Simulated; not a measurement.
Run report: SiS, single-point calculation

The run: single-point calculation of SiS. Method and program: r2SCAN/cc-pVTZ, RKS.

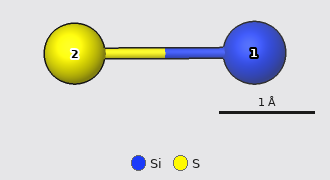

The input geometry (ball-and-stick view, seen at a tilt; atoms are numbered from 1 in the order of the input).

### Input file
```yaml
crystal:
  periodic: [false, false, false]
  atoms:
    - {symbol: Si, position_ang: [-3.432620, 3.949460, 3.967210]}
    - {symbol: S, position_ang: [-1.745880, 4.768880, 4.420830]}
basis:
  gaussian:
    orbitals: cc-pVTZ
    ghost_atoms: [{symbol: Al, position_ang: [0.000000, 0.000000, -0.806740]}, {symbol: H, position_ang: [0.000000, 0.000000, 0.806740]}]
total_charge: 0
hamiltonian: {xc: {name: r2SCAN}}
```

Hardware: 1 thread of Intel Xeon @ 2.50GHz (Skylake/Cascade Lake), 189 GiB of memory available, shared host.

Launched with:
```bash
dft run run.yaml --threads 1 --pin off --max-ram 2610MiB --events-out events.jsonl --progress --plain --runs-dir runs
```

### Output
```
Functional definition: r2SCAN
  name "r2SCAN"
  parameter k0 = 0.174
  parameter k1 = 0.065
  parameter a1 = 4.9479
  exchange = r2scan_x(k0 = k0, k1 = k1, a1 = a1)
  correlation = r2scan_c
803 factors; their error is unknown
mean field evaluation 1: about -18710.7247 eV, gradient 2.3e1 eV
mean field evaluation 2: about -18695.0554 eV, gradient 6.9e1 eV
mean field evaluation 4: about -18712.3205 eV, gradient 3.7e0 eV
mean field evaluation 8: about -18712.3592 eV, gradient 1.6e-2 eV
mean field -18712.32515818 eV, -687.6652658935 hartree, gradient 7.8e-5 eV, S^2 0.000000; 0 other end points of the search recorded, 0 dependent functions left out
reference -18712.32516616 eV, -687.6652661870 hartree; 15, 15 occupied and 101, 101 virtual orbitals, 803 factors
Total energy: -18712.32516616 eV, -687.6652661870 hartree
```

### Key numbers

```tsv
quantity	value
outcome	converged
total energy	−687.665266 hartree
basis functions	116
SCF solution under orbital rotations	stable
wall time	4.5 s
peak memory	0.14 GiB
```
